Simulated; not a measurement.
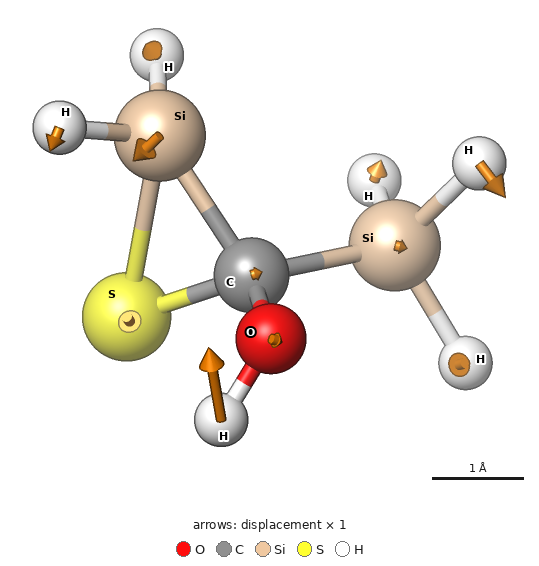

This is a relaxation of CH6OSSi2 (coarse preliminary run). The starting structure is drawn; orange arrows show the displacements, at their true length. The two geometries are superimposed by the best rigid fit.

A ball-and-stick model, seen at a tilt.

The start comes from a force field.

These are results of RKS PBE-D4/def2-SVP, not measurements.

Input file:
```yaml
crystal:
  periodic: [false, false, false]
  atoms:
    - {symbol: O, position_ang: [0.544100, 1.668800, 0.663700]}
    - {symbol: C, position_ang: [-0.094000, 0.503600, 0.112700]}
    - {symbol: Si, position_ang: [0.168500, -1.069200, 1.120100]}
    - {symbol: Si, position_ang: [0.208400, 0.150900, -1.667600]}
    - {symbol: S, position_ang: [-1.642600, 0.741400, -0.545400]}
    - {symbol: H, position_ang: [-0.214100, 2.367200, 0.858300]}
    - {symbol: H, position_ang: [1.679800, -1.388400, 1.155900]}
    - {symbol: H, position_ang: [-0.460900, -2.231700, 0.551500]}
    - {symbol: H, position_ang: [-0.251500, -0.867300, 2.577900]}
    - {symbol: H, position_ang: [0.361700, 1.253200, -2.599200]}
    - {symbol: H, position_ang: [-0.234000, -1.185500, -2.207300]}
basis:
  gaussian: {orbitals: def2-SVP}
hamiltonian: {xc: pbe, dispersion: d4}
relax: {f_tol: 0.03, max_steps: 200}
```

Run as
```bash
dft run in.yaml --threads 4 --pin off --events-out ev --progress --plain --max-ram 10444MiB
```

### Describe the change and its energy.

Over 14 accepted moves (15 points after the start) the energy falls by 0.971 eV. The largest force component goes from 2.5 to 0.025 eV/Å. The line search rejected the trial step at point 12 of the run, counted from 0. The atom that moves furthest after the best rigid fit is H6 (0.96 Å). By element the largest moves are H 0.96 Å, Si 0.48 Å, S 0.37 Å, O 0.16 Å, C 0.13 Å. Some distances before and after: C2–S5 1.699 → 1.985 Å, Si4–S5 2.244 → 2.120 Å, O1–H6 1.049 → 0.979 Å, Si3–H8 1.439 → 1.502 Å. Bond angles that change, for instance: S5–Si4–H11 99.8° → 120.1°, S5–Si4–H10 102.0° → 117.7°, Si4–C2–S5 78.6° → 66.3°. Among other motions, torsion angles change about O1–C2 by about 80°. The run took 39 s on 4 threads of Arm Neoverse N1, on a shared host.
